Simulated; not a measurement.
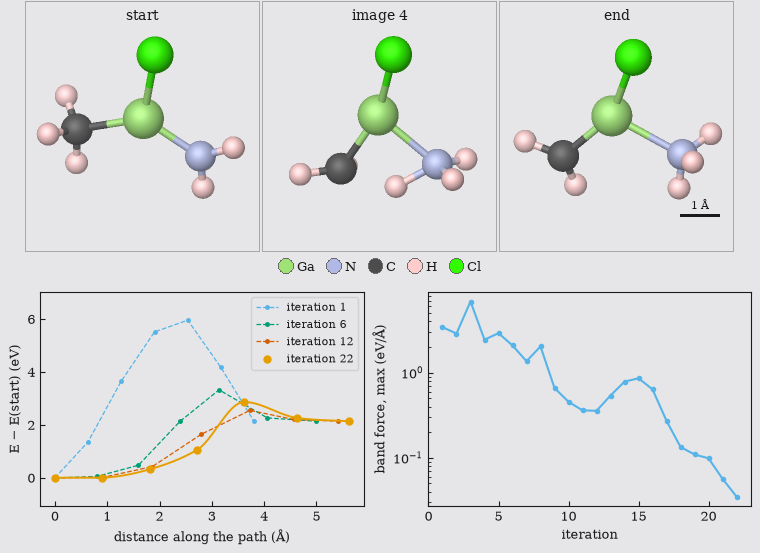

A search for the minimum-energy path of CH5ClGaN by the nudged elastic band. Images are numbered from 0 (start) to 6 (end). The plot follows the band through its iterations. The picture is a ball-and-stick view, seen from a free direction.

Computed with RKS PBE0-D4/def2-SVP. Settings: 5 movable images; climbing image.

### Did the band converge, and can the barrier be trusted?

The run is converged, with reservations. The band converged in 22 iterations. The largest component of the band force went from 3.4 to 0.035 eV/Å. The climbing image converged on the top of the path. The largest force component is 0.44 eV/Å at the start and 0.33 eV/Å at the end; unless such forces sit on atoms held in place, that end is no minimum, and the barrier measured from it can be far off. The first iteration put the highest image at 5.96 eV. The energy climbs by 2.87 eV to image 4 and then falls by 0.73 eV, so the end point sits at +2.15 eV.

The run took 5.6 min on 4 threads of Arm Neoverse N1 (shared host).
